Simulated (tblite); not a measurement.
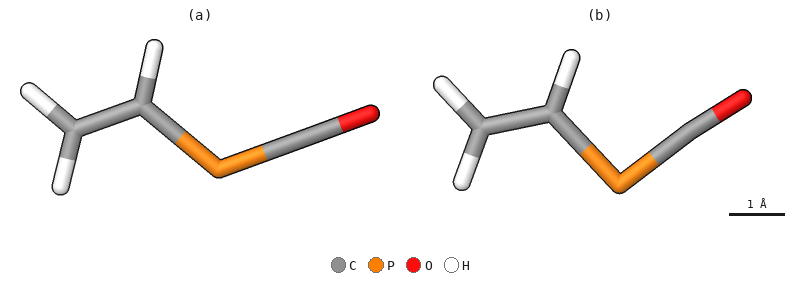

The structure of C$_{3}$H$_{3}$OP before (left) and after (right) a relaxation, at one scale.

The picture is a stick view, seen face on.

Method: GFN2-xTB geometry optimisation, gas phase (tblite). 

Question: Describe what moved and what it gained.

Answer: The atom that moves furthest after the best rigid fit is the O atom (0.59 Å). Largest moves by element: O 0.59 Å, C 0.41 Å, H 0.36 Å, P 0.29 Å. Near-neighbour distances that change, for instance: C–P 1.829 → 1.645 Å, C–P 1.848 → 1.821 Å, C–H 1.095 → 1.077 Å, C–O 1.173 → 1.161 Å. Among the angles between lasting bonds that change: C–P–C 120.0° → 95.7°, P–C–O 178.6° → 174.7°. The energy falls by 0.951 eV in 32 geometry steps.
